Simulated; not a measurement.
## Sensitivity of the G0W0 gap of ZrS2 (2H monolayer)

Aim: change settings of a G0W0 run on ZrS2 (2H monolayer) and see what moves.

Program: an electronic-structure code. Level of theory: G0W0 on PBEsol, plane waves, PAW; PAW set soft_1. Results are calculated unless marked as measured.

## 1. The structure

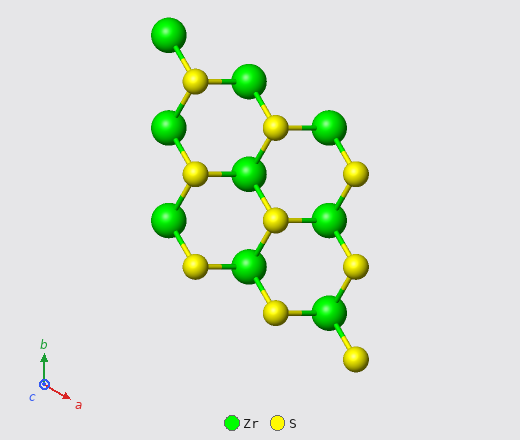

The cell as given, from above (zirconium green, sulfur yellow). 3×3×1 cells are drawn.

The cell holds 3 atoms: 1 Zr and 2 S. Its edges and angles: a = 3.525 Å, b = 3.525 Å, c = 29.500 Å, α = 90.0°, β = 90.0°, γ = 120.0°. Vacuum lies along c.

The structure was relaxed with PBEsol. The runs that relaxed it are not among those shown. The Coulomb interaction is cut off across the vacuum.

## 2. The base run: 6×6×1 mesh, 286 empty bands, screening to 54 eV, PAW set soft_1 files

Now the one-shot GW correction: screening in the RPA, then the self-energy of the levels asked for. This step takes PAW set soft_1 files.

The input, input.yaml:

```yaml
crystal:
  lattice:
    - [3.5252198876, 0.0, 0.0]
    - [-1.7626099438, 3.0529299766, 0.0]
    - [0.0, 0.0, 29.5]
  atoms:
    - { symbol: Zr, position: [0.3333333333, 0.6666666667, 0.5] }
    - { symbol: S, position: [0.6666666667, 0.3333333333, 0.5531178447] }
    - { symbol: S, position: [0.6666666667, 0.3333333333, 0.4468821553] }
  periodic: [true, true, false]
kpoints:
  mp_grid: { grid: [6, 6, 1] }
hamiltonian:
  xc: pbesol
  pseudopotentials: { kind: paw, paw: { folder: soft_1 }, xc_functional: pbe }
scf:
  occupations: { method: fixed }
gw:
  n_empty_bands: 286
  ecut_chi: 54.0
  qp_bands: [v2, c2]
  qp_kpoints: band_edges
  screening: { model: contour_deformation }
```

Launch:

```sh
> dft run input.yaml --threads 4 --pin off --max-ram 17510MiB --backend cpu --events-out ev --progress --plain --runs-dir out
```

Numbers of over 12 decimals in the logs are rounded to 6 here.

Output:

```text
Engine: dft, aarch64-unknown-linux-gnu
Pseudopotentials: kind: paw
Pseudopotential: Zr, paw, valence charge 12, recommended cutoff 420 eV (normal), soft_1/Zr.paw
Pseudopotential: S, paw, valence charge 6, recommended cutoff 420 eV (normal), soft_1/S.paw
Functional definition: PBEsol
  exchange = pbesol_x
  correlation = pbesol_c
Crystal: 3 atoms, lattice volume = 317.486 Å³
Basis set: ecut = 420 eV, 6153 PW (Γ)
Bands: 16, of which v1, the nominal top of the filled ones, is band 12 counted from 1 (11 counted from 0)
Symmetry: 12 space group operations
Space group: P-6m2 (ITA 187), of the structure as read, at distance tolerance 6.8e-5 Å
k-points: 7 of 36 (time reversal used)
Non-local potential: Zr, projectors of the file, l = 0: 3, l = 1: 2, l = 2: 2, l = 3: 1
Non-local potential: S, projectors of the file, l = 0: 2, l = 1: 2, l = 2: 1
PAW form: soft (Blöchl's): semilocal exchange-correlation on the pseudo side does not see the compensation charge
PAW frozen core: Zr, regenerated for the run's functional, and the local potential with it (the file was generated under x = pbe(κ = 0.804, μ = 0.219515), c = pbe(β = 0.066725))
PAW frozen core: S, regenerated for the run's functional, and the local potential with it (the file was generated under x = pbe(κ = 0.804, μ = 0.219515), c = pbe(β = 0.066725))
PAW one-centre angular grid: Zr, 590 points (default); XC on 64 Gauss nodes
PAW one-centre angular grid: S, 110 points (default); XC on 64 Gauss nodes
Initial density: superposition of atomic densities (neutral atoms: chi_scale 0, normalization atom)
Initial wavefunctions: pseudopotential atomic-orbital guess
Functional: x = pbesol(κ = 0.804, μ = 0.123457), c = pbesol(β = 0.046)
SCF iter   1: F=—  HF=-5903.358536 eV  |F-HF|=—  |Δ(HF+E_count)|=         —  Δρ=2.21e-2  dr2=2.48e0  ethr=3.10e-3  ⟨swp⟩=7.9  Hψ=806  notcnv=0  defer=7
preconditioner: auto → none  [insulator: Δε(μ)=1.579 eV  Ē_g=8.430 eV  n_scr=16 (ndim 8)  ℏωp=8.3 eV  f_vac=0.753  ε∞_Penn≈2.0]
SCF iter   2: F=—  HF=-5902.769431 eV  |F-HF|=—  |Δ(HF+E_count)|=   5.89e-1  Δρ=1.30e-2  dr2=1.06e0  ethr=3.10e-3  ⟨swp⟩=4.9  Hψ=407  notcnv=0  defer=9
SCF iter   3: F=—  HF=-5902.684989 eV  |F-HF|=—  |Δ(HF+E_count)|=   8.44e-2  Δρ=7.54e-3  dr2=5.53e-1  ethr=3.10e-3  ⟨swp⟩=5.0  Hψ=295  notcnv=0  defer=13
SCF iter   4: F=—  HF=-5902.598157 eV  |F-HF|=—  |Δ(HF+E_count)|=   8.68e-2  Δρ=3.88e-3  dr2=9.87e-2  ethr=2.31e-3  ⟨swp⟩=1.9  Hψ=185  notcnv=0  defer=11
SCF iter   5: F=—  HF=-5902.588903 eV  |F-HF|=—  |Δ(HF+E_count)|=   9.25e-3  Δρ=9.51e-4  dr2=3.88e-3  ethr=4.11e-4  ⟨swp⟩=3.7  Hψ=213  notcnv=0  defer=13
SCF iter   6: F=—  HF=-5902.588392 eV  |F-HF|=—  |Δ(HF+E_count)|=   5.10e-4  Δρ=3.58e-4  dr2=6.97e-4  ethr=1.62e-5  ⟨swp⟩=3.7  Hψ=258  notcnv=0  defer=13
[...]
Fermi energy:    -6.896906 eV
--- Per-component energies (eV) ---
  E_band       = -487.484780
  E_kinetic    = 527.472218
  E_local      = -29782.346383  (includes V_loc(G=0)·N_el)
  E_nonlocal   = 144.335756
  E_hartree    = 14542.687600
  E_xc         = -330.061892
  E_vxc        = -347.928683  (∫ρ·V_xc dr)
  E_paw        = -4094.058207  (= ΣΔE_a)
  E_vpaw       = -114.395846  (= ΣTr[D̂ρ^β])
  E_aug_tail   = -0.000024  (compensation charges beyond the density's cutoff)
  E_ewald      = 13089.093061
  E_core_change = 0.289620  (= ΣΔE_core)
  E_smearing   = -0.000000  (= −TS)
  E_closure    = -0.000000  (closes the sum)
  Σ components = -5902.588251   (vs F -5902.588251, Δ=0.00e0)
--- Band table (eV; the first three rows and the last of 7) ---
  k-point 0: bands = [... 8 lower, -8.4084, -7.4148, -7.4148, -7.1997, -4.4538, -2.9823, -2.9823, -2.8582]
  k-point 1: bands = [... 8 lower, -8.3221, -8.1442, -7.8373, -6.9198, -5.0505, -2.9917, -2.9555, -2.9141]
  k-point 2: bands = [... 8 lower, -9.3453, -8.4692, -7.6412, -7.1455, -5.9148, -2.9256, -2.5736, -2.2460]
  k-point 6: bands = [... 8 lower, -9.4261, -9.2160, -8.3230, -7.4526, -5.2564, -3.7120, -1.6330, -1.5293]
--- G₀W₀: contour deformation, 7 samples at zero and on the imaginary axis and 2 off it, 36 q-points, 286 empty bands' worth ---
  eigenvalues of the whole cell's RPA ε∞ on this k-mesh (on a slab, of 1 + 4πα/V) = 1.1657, 2.7586, 2.7586; static W/v taken at q = 0 is 0.555603
  gw.qp_kpoints: band_edges: 7 of 7 stored k-points solved, in 1 pass; an edge of the gap read off the rows below is read off those points alone
  `?` marks the rows in doubt; gw_qp.tsv's column doubts and the gw_qp event give each row's grounds
    ik  band        ε_KS         Σx   Σc(E_QP)       V_xc       Z   E_QP_lin       E_QP  E_QP is
     0    11     -7.4148   -18.2334     1.8822   -16.1072  0.7102    -7.6613    -7.6587  root
     0    12     -7.1997   -16.9621     2.3561   -14.1049  0.7031    -7.7150    -7.7007  root
     0    13     -4.4538    -9.6992    -4.6714   -15.2414  0.6948    -3.5126    -3.5829  root
     0    14     -2.9823   -11.4849    -4.0634   -16.6019  0.7303    -1.8463    -1.9287  root
     1    11     -7.8373   -18.1802     2.0745   -15.8398  0.6985    -8.1070    -8.1031  root
     1    12     -6.9198   -17.5071     2.2266   -14.8298  0.7094    -7.3805    -7.3706  root
     1    13     -5.0505   -10.0283    -4.3987   -15.3176  0.7082    -4.0905    -4.1599  root
     1    14     -2.9917   -11.0185    -4.6312   -16.6805  0.7360    -1.8561    -1.9608  root ?
     2    11     -7.6412   -18.0727     2.0920   -15.6406  0.7008    -7.9873    -7.9813  root
[...]
2    14     -2.9256   -11.0697    -5.1758   -17.3399  0.7176    -1.7205    -1.8311  root ?
[...]
3    14     -2.6535   -11.4719    -5.6776   -18.2831  0.7119    -1.3685    -1.5199  root ?
[...]
5    14     -2.9177   -10.5892    -5.5398   -17.1928  0.7275    -1.7270    -1.8539  root ?
     6    11     -8.3230   -17.7580     2.7515   -14.5646  0.6689    -8.7783    -8.7649  root
     6    12     -7.4526   -18.2655     2.4569   -15.4354  0.6892    -7.8336    -7.8258  root
     6    13     -5.2564   -10.0752    -4.4427   -15.4336  0.7143    -4.2728    -4.3407  root
     6    14     -3.7120    -9.9085    -5.4000   -16.3912  0.7712    -2.5484    -2.6293  root
[key lines of the parts left out:]
SCF converged after 10 iterations
Free energy (F): -5902.588251 eV
```

The job ended after 1.7 min (4 threads of Arm Neoverse V1, shared host; peak memory 2.4 GiB).

Numbers from this step:

```yaml
bands_summed: 298
plane_waves_in_the_screening_matrix: 275
q_points_in_the_mesh: 36
g0w0_gap_on_the_mesh: 2.208 eV
k_of_the_valence_top: 0.1667, 0.1667, 0
k_of_the_conduction_bottom: 0, -0.5, 0
starting_gap_on_the_mesh: 0.9821 eV
z_at_the_valence_top: 0.7078
z_at_the_conduction_bottom: 0.7290
least_direct_g0w0_gap_on_the_computed_points: 2.489 eV
```

The gap on the mesh goes from 0.98 eV to 2.21 eV, a correction of +1.23 eV, though a band edge has moved to another state.

## 3. Variant: frequency model

input.yaml: that of step 2 with these lines changed.

```diff
@@ -22,2 +22,2 @@
   qp_kpoints: band_edges
-  screening: { model: contour_deformation }
+  screening: { model: godby_needs }
```

Output:

```text
[...]
Crystal: 3 atoms, lattice volume = 317.486 Å³
Basis set: ecut = 420 eV, 6153 PW (Γ)
Bands: 16, of which v1, the nominal top of the filled ones, is band 12 counted from 1 (11 counted from 0)
[... 1 set-up line as in the run before ...]
[...]
k-points: 7 of 36 (time reversal used)
[...]
SCF iter   1: F=—  HF=-5903.358536 eV  |F-HF|=—  |Δ(HF+E_count)|=         —  Δρ=2.21e-2  dr2=2.48e0  ethr=3.10e-3  ⟨swp⟩=7.9  Hψ=806  notcnv=0  defer=7
[...]
SCF iter  10: F=-5902.588251 eV  HF=-5902.588251 eV  |F-HF|=3.15e-8  |Δ(HF+E_count)|=   1.36e-7  Δρ=4.60e-6  dr2=5.03e-8  ethr=4.17e-10  ⟨swp⟩=12.6  Hψ=830  notcnv=0
SCF 1 converged in 10 iterations: F = -5902.588251 eV  dr2 = 5.03e-8
[...]
NSCF: frozen V_eff on 7 k-points
G₀W₀ screening: q 1/7
[... further progress lines ...]
SCF converged after 10 iterations
Free energy (F): -5902.588251 eV
[...]
Internal energy: -5902.588251 eV  (E = F + TS)
E sigma→0 (E₀):  -5902.588251 eV
Fermi energy:    -6.896906 eV
[...]
--- Band table (eV; the first three rows and the last of 7) ---
  k-point 0: bands = [... 8 lower, -8.4084, -7.4148, -7.4148, -7.1997, -4.4538, -2.9823, -2.9823, -2.8582]
  k-point 1: bands = [... 8 lower, -8.3221, -8.1442, -7.8373, -6.9198, -5.0505, -2.9917, -2.9555, -2.9141]
  k-point 2: bands = [... 8 lower, -9.3453, -8.4692, -7.6412, -7.1455, -5.9148, -2.9256, -2.5736, -2.2460]
  k-point 6: bands = [... 8 lower, -9.4261, -9.2160, -8.3230, -7.4526, -5.2564, -3.7120, -1.6330, -1.5293]
--- G₀W₀: ω_p = 26.4604 eV, 36 q-points, 286 empty bands' worth ---
[...]
GN-PPA: 1022746/2940283 pairs with Re ω̃² < 0 across q-mesh
[...]
0    11     -7.4148   -18.2334     1.8611   -16.1072  0.7688    -7.6805    -7.6798  root
     0    12     -7.1997   -16.9621     2.2928   -14.1049  0.7689    -7.7669    -7.7640  root
     0    13     -4.4538    -9.6992    -4.4902   -15.2414  0.7783    -3.3915    -3.4018  root
     0    14     -2.9823   -11.4849    -3.9375   -16.6019  0.7837    -1.7905    -1.8028  root
     1    11     -7.8373   -18.1802     2.0302   -15.8398  0.7662    -8.1484    -8.1475  root
     1    12     -6.9198   -17.5071     2.1933   -14.8298  0.7682    -7.4059    -7.4038  root
     1    13     -5.0505   -10.0283    -4.2579   -15.3176  0.7765    -4.0117    -4.0191  root
     1    14     -2.9917   -11.0185    -4.4694   -16.6805  0.7746    -1.7812    -1.7992  root
[...]
6    11     -8.3230   -17.7580     2.6419   -14.5646  0.7627    -8.8769    -8.8744  root
     6    12     -7.4526   -18.2655     2.4027   -15.4354  0.7602    -7.8821    -7.8799  root
     6    13     -5.2564   -10.0752    -4.3140   -15.4336  0.7809    -4.2015    -4.2121  root
     6    14     -3.7120    -9.9085    -5.2816   -16.3912  0.7779    -2.4998    -2.5109  root
```

Run time: 1.8 min. Hardware: 4 threads; peak memory 2.4 GiB.

The G0W0 gap on the mesh is 2.281 eV.

Against the base:

```csv
setting,base,variant
frequency model,contour deformation,plasmon pole
```

```csv
quantity,variant,base
starting gap on the mesh,0.982,0.982
G0W0 gap on the mesh,2.281,2.208
least direct G0W0 gap on the computed points,2.603,2.489
Z at the valence top,0.766,0.708
Z at the conduction bottom,0.785,0.729
```

## 4. Outcome

| Property | Result |
| --- | --- |
| base | 2.21 eV, 1.7 min |
| frequency model | 2.28 eV, 1.8 min |

What this shows: Frequency model: the gap moves by +0.07 eV. All runs here use a coarse mesh and modest cutoffs; they test settings and are not final values. The mesh in the plane is coarse for a sheet; gap and any exciton binding can still move on denser ones. The many-body steps are scalar-relativistic: spin-orbit coupling is not in them.

[Paths, hosts, dates, memory and timing lines, banners, echoed tables and standing remarks are left out of the program output.]

[Logs are printed without paths, hosts, clocks, repeated set-up lines and the standing remarks that a program may print on its own settings, such as how far it seeks lower states.]

[Runs of the session that timed out or met a known fault of the program may be left out.]

[Cells called generated may have been cut or substituted from an entry of the Crystallography Open Database or the Materials Project.]

[Hosts, paths, dates, database ids (printed as entryN), source tags and the programs' standing remarks are cut or masked in the printed files.]
